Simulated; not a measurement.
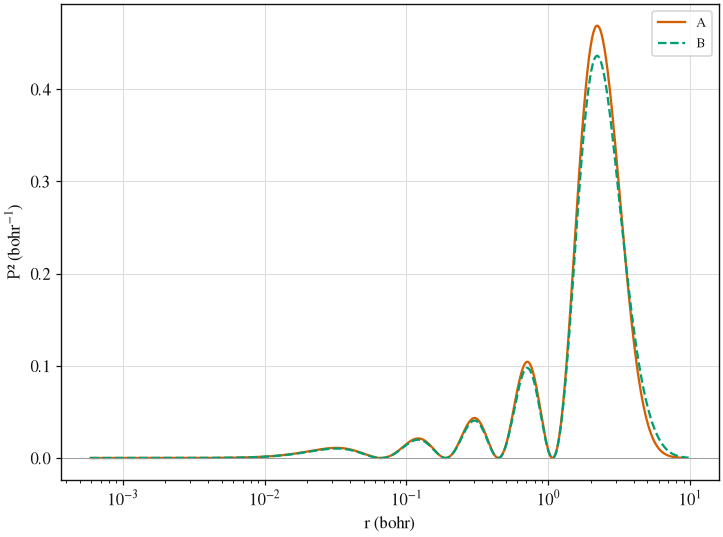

The astatine ion At⁻ in [Rn] was computed in two surroundings: the Watson sphere of radius 3.14 bohr; the Watson sphere of radius 6.13 bohr. Method: scalar-relativistic Kohn-Sham, LDA (Slater exchange, Perdew-Wang correlation), spin-polarised, spherical densities, finite nucleus; computed with the in-house radial solver.

The plot shows P² of the 6p up orbital in both runs (large components where relativistic).

Question: Assign A and B.

Answer: A is the Watson sphere of radius 3.14 bohr (⟨r⟩ = 2.69 bohr, eigenvalue −6.94 eV); B is the Watson sphere of radius 6.13 bohr (⟨r⟩ = 2.85 bohr, eigenvalue −4.49 eV). The smaller sphere makes the deeper well for the outer electrons.

Time and hardware: of two timed runs behind this, the shorter needed 0.67 s of wall time and the longer 0.7 s, on one thread (processor not recorded).
